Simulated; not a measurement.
## AlN (honeycomb bilayer): band edges against the vacuum level

How far do hybrids and GW move each band edge of AlN (honeycomb bilayer) on an absolute scale?

Calculated with an electronic-structure code; density functionals and G0W0, plane waves, PAW, Coulomb interaction cut off across the vacuum.

**1. Starting point**

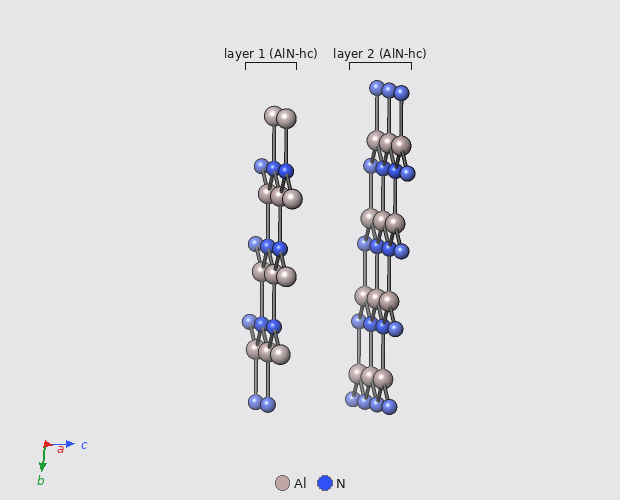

The cell as given, from the side, with the c axis across the page (aluminium light grey, nitrogen blue). 2×3×1 cells are drawn. Some periodic images of atoms are drawn too.

The cell holds 4 atoms: 2 Al and 2 N. Cell: a = 3.119 Å, b = 3.119 Å, c = 30.700 Å, α = 90.0°, β = 90.0°, γ = 120.0°. Regions: layer 1 (AlN-hc), 2 atoms (1 Al and 1 N); layer 2 (AlN-hc), 2 atoms (1 Al and 1 N). Vacuum lies along c.

The structure was relaxed with PBE-D3(BJ). The runs that relaxed it are not among those shown. The Coulomb interaction is cut off across the vacuum.

**2. PBE, 9×9×1 mesh**

The cheap functional maps the bands first; the places of the edges decide which points the dearer methods must see.

This step: DFT, PBE, plane waves, PAW; PAW set soft_1.

The input, input.yaml:

```yaml
crystal:
  lattice:
    - [3.1188356373, 0.0, 0.0]
    - [-1.5594178186, 2.7009908921, 0.0]
    - [0.0, 0.0, 30.7]
  atoms:
    - { symbol: Al, position: [0.3333333333, 0.6666666667, 0.4390414855] }
    - { symbol: "N", position: [0.6666666667, 0.3333333333, 0.4386825391] }
    - { symbol: Al, position: [0.0, 0.0, 0.5609585145] }
    - { symbol: "N", position: [0.6666666667, 0.3333333333, 0.5613174609] }
  periodic: [true, true, false]
kpoints:
  mp_grid: { grid: [9, 9, 1] }
  band_path:
    path:
      - [0, 0, 0]
      - [0.5, 0, 0]
      - [0.3333333333333, 0.3333333333333, 0]
      - [0, 0, 0]
    npoints: 10
hamiltonian:
  xc: pbe
  pseudopotentials: { kind: paw, paw: { folder: soft_1 } }
scf:
  occupations: { method: fermi_dirac, width: 0.02 }
  n_extra_bands: 5
output:
  eigenvalues: true
  write_density: true
  write_potential: true
  elf: true
  volumetric_format: npy
```

On the command line:

```
$ dft run input.yaml --threads 4 --pin off --max-ram 17510MiB --backend cpu --events-out ev --progress --plain --runs-dir out
```

Numbers of over 12 decimals in the logs are rounded to 6 here.

The log of the run:

```text
scf.n_extra_bands = 5 over 8 filled bands (N_el = 16.0): the run solves 13 bands
Engine: dft, aarch64-unknown-linux-gnu
Pseudopotentials: kind: paw
Pseudopotential: Al, paw, valence charge 3, recommended cutoff 420 eV (normal), soft_1/Al.paw
Pseudopotential: N, paw, valence charge 5, recommended cutoff 420 eV (normal), soft_1/N.paw
Functional definition: PBE
  parameter kappa = 0.804
  parameter beta = 0.066725
  exchange = pbe_x(kappa = kappa, mu = beta*pi^2/3)
  correlation = pbe_c(beta = beta)
Crystal: 4 atoms, lattice volume = 258.615 Å³
Basis set: ecut = 420 eV, 5011 PW (Γ)
Bands: 13, of which v1, the nominal top of the filled ones, is band 8 counted from 1 (7 counted from 0)
Symmetry: 12 space group operations
Space group: P-3m1 (ITA 164), of the structure as read, at distance tolerance 6.4e-5 Å
k-points: 12 of 81
Non-local potential: Al, projectors of the file, l = 0: 2, l = 1: 2, l = 2: 1
Non-local potential: N, projectors of the file, l = 0: 2, l = 1: 2, l = 2: 1
PAW form: soft (Blöchl's): semilocal exchange-correlation on the pseudo side does not see the compensation charge
PAW one-centre angular grid: Al, 110 points (default); XC on 64 Gauss nodes
PAW one-centre angular grid: N, 110 points (default); XC on 64 Gauss nodes
Initial density: superposition of atomic densities (neutral atoms: chi_scale 0, normalization atom)
Initial wavefunctions: pseudopotential atomic-orbital guess
Functional: x = pbe(κ = 0.804, μ = 0.219515), c = pbe(β = 0.066725)
SCF iter   1: F=—  HF=-1853.943594 eV  |F-HF|=—  |Δ(HF+E_count)|=         —  Δρ=8.38e-2  dr2=2.49e1  ethr=3.10e-3  ⟨swp⟩=12.2  Hψ=1683  notcnv=0
preconditioner: auto → none  [insulator: Δε(μ)=5.208 eV  Ē_g=14.079 eV  σ=0.020 eV  W_gap=1.00  n_scr=16 (ndim 8)  ℏωp=9.2 eV  f_vac=0.698  D(μ)=0.00/eV (n_scr^D=0)  ε∞_Penn≈1.4]
SCF iter   2: F=—  HF=-1848.300520 eV  |F-HF|=—  |Δ(HF+E_count)|=    5.64e0  Δρ=5.77e-2  dr2=6.62e0  ethr=3.10e-3  ⟨swp⟩=5.7  Hψ=659  notcnv=0  defer=12
SCF iter   3: F=—  HF=-1846.529909 eV  |F-HF|=—  |Δ(HF+E_count)|=    1.77e0  Δρ=1.29e-2  dr2=3.04e-1  ethr=3.10e-3  ⟨swp⟩=3.7  Hψ=479  notcnv=0  defer=12
SCF iter   4: F=—  HF=-1846.481456 eV  |F-HF|=—  |Δ(HF+E_count)|=   4.85e-2  Δρ=3.48e-3  dr2=7.69e-2  ethr=1.90e-3  ⟨swp⟩=4.9  Hψ=417  notcnv=0  defer=12
SCF iter   5: F=—  HF=-1846.462537 eV  |F-HF|=—  |Δ(HF+E_count)|=   1.89e-2  Δρ=1.73e-3  dr2=1.11e-2  ethr=4.81e-4  ⟨swp⟩=4.4  Hψ=315  notcnv=0  defer=13
SCF iter   6: F=—  HF=-1846.459786 eV  |F-HF|=—  |Δ(HF+E_count)|=   2.75e-3  Δρ=5.52e-4  dr2=1.12e-3  ethr=6.95e-5  ⟨swp⟩=4.0  Hψ=312  notcnv=0  defer=13
SCF iter   7: F=—  HF=-1846.459440 eV  |F-HF|=—  |Δ(HF+E_count)|=   3.47e-4  Δρ=5.63e-5  dr2=3.60e-5  ethr=7.02e-6  ⟨swp⟩=3.7  Hψ=307  notcnv=0  defer=13
SCF iter   8: F=—  HF=-1846.459433 eV  |F-HF|=—  |Δ(HF+E_count)|=   6.53e-6  Δρ=1.20e-5  dr2=2.79e-7  ethr=2.25e-7  ⟨swp⟩=3.3  Hψ=314  notcnv=0  defer=12
SCF iter   9: F=-1846.459433 eV  HF=-1846.459433 eV  |F-HF|=2.08e-10  |Δ(HF+E_count)|=   2.11e-7  Δρ=2.84e-6  dr2=2.73e-8  ethr=6.25e-10  ⟨swp⟩=15.0  Hψ=1210  notcnv=0
SCF 1 converged in 9 iterations: F = -1846.459433 eV  dr2 = 2.73e-8
[...]
NSCF: frozen V_eff on 31 k-points
WARN: The output density's exchange-correlation potential varies sharply where the density is thin. Do not read a vacuum level from v_tot or v_xc, or from such a field of the output density. On a cell that repeats whose density bears no net charge and no dipole along the vacuum's axis use v_es (v_loc + v_h of the components); under efield.dipole_correction with no amplitude use v_es + v_field, which holds any externa [...]
SCF converged after 9 iterations
Free energy (F): -1846.459433 eV
Harris-Foulkes:  -1846.459433 eV  (|F-HF|=2.08e-10)
Internal energy: -1846.459433 eV  (E = F + TS)
E sigma→0 (E₀):  -1846.459433 eV
Fermi energy:    -4.009222 eV
--- Per-component energies (eV) ---
  E_band       = -161.840403
  E_kinetic    = 306.647451
  E_local      = -15592.413339  (includes V_loc(G=0)·N_el)
  E_nonlocal   = 90.395528
  E_hartree    = 7645.604514
  E_xc         = -194.833583
  E_vxc        = -209.351494  (∫ρ·V_xc dr)
  E_paw        = -1195.873589  (= ΣΔE_a)
  E_vpaw       = -48.319121  (= ΣTr[D̂ρ^β])
  E_aug_tail   = 0.001727  (compensation charges beyond the density's cutoff)
  E_ewald      = 7094.011858
  E_smearing   = -0.000000  (= −TS)
  E_closure    = 0.000000  (closes the sum)
  Σ components = -1846.459433   (vs F -1846.459433, Δ=0.00e0)
--- Band table (eV; the first three rows and the last of 12) ---
  k-point 0: bands = [... 4 lower, -6.1091, -6.1091, -6.0849, -6.0849, -2.8683, -1.4475 (-1.4476°), -0.2149 (-0.2328°), 0.1937, ... 1 higher]
  k-point 1: bands = [... 4 lower, -6.7730, -6.6716, -6.2073, -6.1800, -2.3882, -1.0991 (-1.0991°), -0.0088 (-0.0217°), 0.5036, ... 1 higher]
  k-point 2: bands = [... 4 lower, -7.4443, -6.5524, -6.4411, -6.4071, -1.4571, -0.3767 (-0.3767°), 0.3503 (0.3490°), 1.2996, ... 1 higher]
  k-point 11: bands = [... 4 lower, -8.9865, -8.9865, -5.6090, -5.1641, 0.3330, 0.3330, 2.2961, 2.2961, ... 1 higher]
  ° read free of the cell's end (the report's vacuum.weakly_bound_levels)
```

It took 2.1 s on 4 threads of Arm Neoverse V1, shared host; peak memory 0.48 GiB.

Reading the cycles: dr2 is the Hartree energy of the density residual (eV), the measure of convergence; HF is the Harris–Foulkes estimate of the energy, which meets the free energy F at convergence.

Numbers from this step:

- filled bands: 8
- gap: 2.296 eV
- valence top at: K
- conduction bottom at: Γ
- least direct gap: 3.217 eV
- cell height: 30.7 Å
- thickness between outer atoms: 3.765 Å
- ionisation potential (top face): 5.164 eV
- electron affinity (top face): 2.868 eV

The gap is indirect, with the least direct gap 0.92 eV higher.

Table of planar mean of the electrostatic potential energy by height above the sheet's middle:

| height above the sheet's middle (Å) | planar mean of the electrostatic potential energy (eV) |
| --- | --- |
| -6 | -5.4e-4 |
| -5 | -0.00711 |
| -4 | -0.124 |
| -3 | -2.03 |
| -2 | -14.0 |
| -1 | -4.30 |
| 0 | -0.569 |
| 1 | -4.30 |
| 2 | -14.0 |
| 3 | -2.03 |
| 4 | -0.124 |
| 5 | -0.00711 |
| 6 | -5.4e-4 |

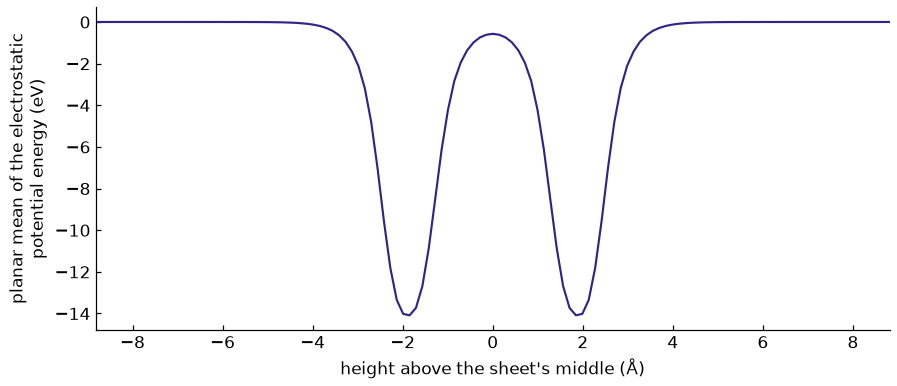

Planar mean of the electrostatic potential energy against height above the sheet's middle.

**3. HSE06, 6×6×1 mesh**

HSE06 mixes in a quarter of exact exchange at short range. Exchange couples all pairs of k points, which makes a full band path dear, so levels are read on the mesh and at chosen points.

This step: DFT, HSE06, plane waves, PAW; PAW set soft_1.

The input, input.yaml:

```yaml
crystal:
  lattice:
    - [3.1188356373, 0.0, 0.0]
    - [-1.5594178186, 2.7009908921, 0.0]
    - [0.0, 0.0, 30.7]
  atoms:
    - { symbol: Al, position: [0.3333333333, 0.6666666667, 0.4390414855] }
    - { symbol: "N", position: [0.6666666667, 0.3333333333, 0.4386825391] }
    - { symbol: Al, position: [0.0, 0.0, 0.5609585145] }
    - { symbol: "N", position: [0.6666666667, 0.3333333333, 0.5613174609] }
  periodic: [true, true, false]
kpoints:
  mp_grid: { grid: [6, 6, 1] }
  band_path:
    path: [[0.0, 0.0, 0.0], [0.5, 0.0, 0.0], [0.3333333333, 0.3333333333, 0.0]]
    npoints: 1
hamiltonian:
  xc: hse06
  pseudopotentials: { kind: paw, paw: { folder: soft_1 } }
scf:
  occupations: { method: fixed }
  n_extra_bands: 5
output:
  eigenvalues: true
```

The log of the run:

```text
[...]
davidson cushion auto → on  (no smearing: the cushion is to keep the highest requested band from converging to the state above it; pin scf.eigensolver.cushion to override)
Crystal: 4 atoms, lattice volume = 258.615 Å³
Basis set: ecut = 420 eV, 5011 PW (Γ)
Bands: 13, of which v1, the nominal top of the filled ones, is band 8 counted from 1 (7 counted from 0)
Symmetry: 12 space group operations
[...]
k-points: 7 of 36
[...]
SCF iter   1: F=—  HF=-1853.919391 eV  |F-HF|=—  |Δ(HF+E_count)|=         —  Δρ=8.45e-2  dr2=2.53e1  ethr=1.00e-1  ⟨swp⟩=6.0  Hψ=364  notcnv=0
[...]
SCF iter   7: F=-1846.444641 eV  HF=-1846.444680 eV  |F-HF|=3.93e-5  |Δ(HF+E_count)|=   6.04e-4  Δρ=5.23e-5  dr2=4.47e-5  ethr=1.06e-5  ⟨swp⟩=3.9  Hψ=266  notcnv=0  defer=6
SCF 1 stopped early in 7 iterations: F = -1846.444641 eV  dr2 = 4.47e-5
[...]
NSCF: frozen V_eff on 3 k-points
hybrid SCF converged: 2 outer / 8 inner (+7 warm-up), last move |dexx| = 1.54e-7 eV, tail = 7.74e-8 eV
Stability not checked: this state was not tested for a lower state beside it, because the functional holds exact exchange (a hybrid, or Hartree-Fock), whose exchange loop this test does not read (fock_operator; see scf.lower_state_search)
Free energy (F): -1847.172199 eV
Frozen-core exchange: fock
[...]
Internal energy: -1847.172199 eV  (E = F + TS)
E sigma→0 (E₀):  -1847.172199 eV
Fermi energy:    -5.880020 eV
[...]
--- Band table (eV; the first three rows and the last of 7) ---
  k-point 0: bands = [... 4 lower, -6.9495, -6.9495, -6.9235, -6.9235, -2.4820, -1.0795, -0.0488, 0.3352, ... 1 higher]
  k-point 1: bands = [... 4 lower, -8.2366, -7.6235, -7.1752, -7.1425, -1.5567, -0.4196, 0.4437, 0.9751, ... 1 higher]
  k-point 2: bands = [... 4 lower, -7.5834, -7.5395, -7.5393, -6.7360, -0.0744, 0.6304, 0.8020, 2.4228, ... 1 higher]
  k-point 6: bands = [... 4 lower, -10.0603, -10.0603, -6.3720, -5.8800, 0.8770, 0.8770, 2.9421, 2.9421, ... 1 higher]
  the weakly bound empty levels are not read free of the cell's end (exact_exchange)
```

It took 31 s on 4 threads; peak memory 2.5 GiB.

This step gave:

```yaml
gap: 3.398 eV
valence_top_at: K
conduction_bottom_at: Γ
least_direct_gap: 4.442 eV
cell_height: 30.7 Å
thickness_between_outer_atoms: 3.765 Å
ionisation_potential_top_face: 5.880 eV
electron_affinity_top_face: 2.482 eV
exact_exchange_fraction: 0.25
```

The gap stands +1.10 eV against PBE.

**4. G0W0@PBE, 162 bands, 6×6×1 mesh**

Now the one-shot GW correction: screening in the RPA, then the self-energy of the levels asked for. This step takes PAW set soft_1 files.

This step: G0W0 on PBE, plane waves, PAW; PAW set soft_1.

input.yaml, as its differences from that of step 3:

```diff
@@ -13,7 +13,4 @@
   mp_grid: { grid: [6, 6, 1] }
-  band_path:
-    path: [[0.0, 0.0, 0.0], [0.5, 0.0, 0.0], [0.3333333333, 0.3333333333, 0.0]]
-    npoints: 1
 hamiltonian:
-  xc: hse06
+  xc: pbe
   pseudopotentials: { kind: paw, paw: { folder: soft_1 } }
@@ -21,4 +18,7 @@
   occupations: { method: fixed }
-  n_extra_bands: 5
-output:
-  eigenvalues: true
+gw:
+  n_empty_bands: 154
+  ecut_chi: 41
+  qp_bands: [v2, c2]
+  qp_kpoints: band_edges
+  screening: { model: contour_deformation }
```

The log of the run:

```text
[...]
Crystal: 4 atoms, lattice volume = 258.615 Å³
Basis set: ecut = 420 eV, 5011 PW (Γ)
Bands: 12, of which v1, the nominal top of the filled ones, is band 8 counted from 1 (7 counted from 0)
Symmetry: 12 space group operations
[...]
k-points: 7 of 36
[...]
1    10     -0.7591    -4.2591    -2.1692    -7.3541  0.8410     0.1811     0.1667  root
[...]
6     7     -5.6073   -19.2784     3.1024   -15.2868  0.7599    -6.5131    -6.4964  root
     6     8     -5.1624   -19.8367     3.0443   -16.0270  0.7643    -5.9387    -5.9278  root
     6     9      0.3340    -4.0192    -3.4264    -8.4335  0.8068     1.3404     1.3219  root
     6    10      0.3340    -4.0192    -3.4264    -8.4335  0.8068     1.3404     1.3219  root
[key lines of the parts left out:]
SCF converged after 10 iterations
Free energy (F): -1846.457887 eV
Fermi energy:    -5.162404 eV
```

Wall time 12 s (4 threads); peak memory 0.78 GiB.

This step gave:

- bands summed: 162
- plane waves in the screening matrix: 171
- G0W0 gap on the mesh: 3.874 eV
- k of the valence top: 0.3333, 0.3333, 0
- k of the conduction bottom: 0, 0, 0
- starting gap on the mesh: 2.295 eV
- least direct G0W0 gap on the computed points: 4.753 eV

The gap on the mesh goes from 2.30 eV to 3.87 eV, a correction of +1.58 eV. Between the two edge states, bare exchange in place of the xc potential would open the gap by 7.25 eV, and correlation takes back 5.67 eV.

**5. G0W0@PBE, 389 bands, 6×6×1 mesh**

Bands and screening cutoff are moved together, since each hides the error of the other.

input.yaml, as its differences from that of step 4:

```diff
@@ -18,5 +18,6 @@
   occupations: { method: fixed }
+  convergence: { dr2_threshold: 1.0e-10 }
 gw:
-  n_empty_bands: 154
-  ecut_chi: 41
+  n_empty_bands: 381
+  ecut_chi: 75.0
   qp_bands: [v2, c2]
```

The log of the run:

```text
[...]
Crystal: 4 atoms, lattice volume = 258.615 Å³
Basis set: ecut = 420 eV, 5011 PW (Γ)
Bands: 12, of which v1, the nominal top of the filled ones, is band 8 counted from 1 (7 counted from 0)
Symmetry: 12 space group operations
[...]
k-points: 7 of 36
[...]
1    10     -0.7590    -4.2591    -2.2373    -7.3540  0.8392     0.1103     0.0985  root
[...]
6     7     -5.6072   -19.2783     2.8754   -15.2868  0.7527    -6.7505    -6.7234  root
     6     8     -5.1623   -19.8367     2.7899   -16.0270  0.7565    -6.2020    -6.1821  root
     6     9      0.3341    -4.0192    -3.5453    -8.4335  0.8055     1.2168     1.2030  root
     6    10      0.3341    -4.0192    -3.5453    -8.4335  0.8055     1.2168     1.2030  root
[key lines of the parts left out:]
SCF converged after 11 iterations
Free energy (F): -1846.457887 eV
Fermi energy:    -5.162273 eV
```

The job ended after 54 s (4 threads; peak memory 1.8 GiB).

Numbers from this step:

```yaml
bands_summed: 389
plane_waves_in_the_screening_matrix: 379
g0w0_gap_on_the_mesh: 4.118 eV
k_of_the_valence_top: 0.3333, 0.3333, 0
k_of_the_conduction_bottom: 0, 0, 0
starting_gap_on_the_mesh: 2.295 eV
least_direct_g0w0_gap_on_the_computed_points: 5.023 eV
```

Against the run with 6×6×1 mesh, 154 empty bands, screening to 41 eV, PAW set soft_1 files, the gap moves by +0.24 eV.

**6. Edges on one scale**

Energies in eV below the vacuum level of the top face. Times are wall times on 4 threads of Arm Neoverse V1, shared host, good to a factor of about two.

| level | mesh | ionisation potential | electron affinity | difference | time |
| --- | --- | --- | --- | --- | --- |
| PBE | 9×9×1 | 5.16 | 2.87 | 2.30 | 2.1 s |
| HSE06 | 6×6×1 | 5.88 | 2.48 | 3.40 | 31 s |
| G0W0@PBE, 162 bands | 6×6×1 | 5.93 | 2.05 | 3.87 | 12 s |
| G0W0@PBE, 389 bands | 6×6×1 | 6.18 | 2.06 | 4.12 | 54 s |

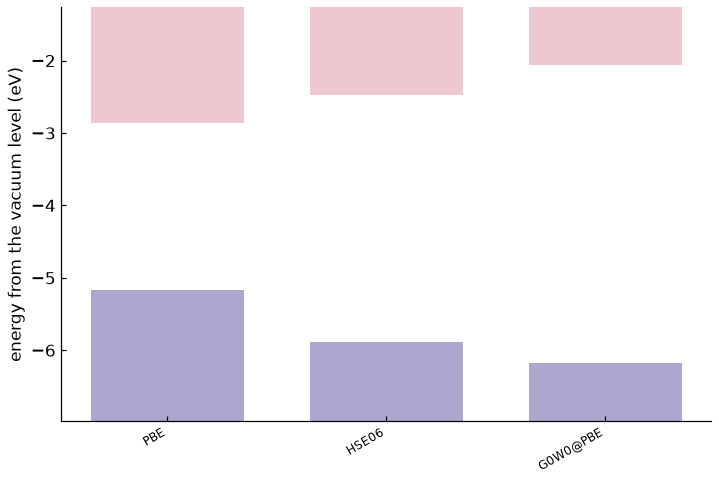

Valence (lower) and conduction (upper) bands against the vacuum level.

**7. Results**

```
PBE                                           : IP 5.16 eV, EA 2.87 eV
HSE06                                         : IP 5.88 eV, EA 2.48 eV
G0W0@PBE, 389 bands (short of the band limit) : IP 6.18 eV, EA 2.06 eV
estimated G0W0 limit                          : IP 6.36 eV, EA 2.07 eV
known limits                                  : not at the basis limit; coarse mesh for a sheet
```

From 162 to 389 bands the ionisation potential grows by +0.25 eV while the gap changes by +0.24 eV. A line in one over the bands estimates limits of 6.36 eV and 2.07 eV. Against PBE, G0W0 at that limit moves the valence edge by −1.20 eV and the conduction edge by +0.80 eV. Absolute G0W0 levels, the valence edge above all, usually converge more slowly with bands than the gap, and all values hold for this one mesh. The mesh in the plane is coarse for a sheet; gap and any exciton binding can still move on denser ones.

[Paths, hosts, dates, memory and timing lines, banners, echoed tables and standing remarks are left out of the program output.]

[Logs are printed without paths, hosts, clocks, repeated set-up lines and the standing remarks that a program may print on its own settings, such as how far it seeks lower states.]

[Runs of the session that timed out or met a known fault of the program may be left out.]

[Cells called generated may have been cut or substituted from an entry of the Crystallography Open Database or the Materials Project.]

[Hosts, paths, dates, database ids (printed as entryN), source tags and the programs' standing remarks are cut or masked in the printed files.]
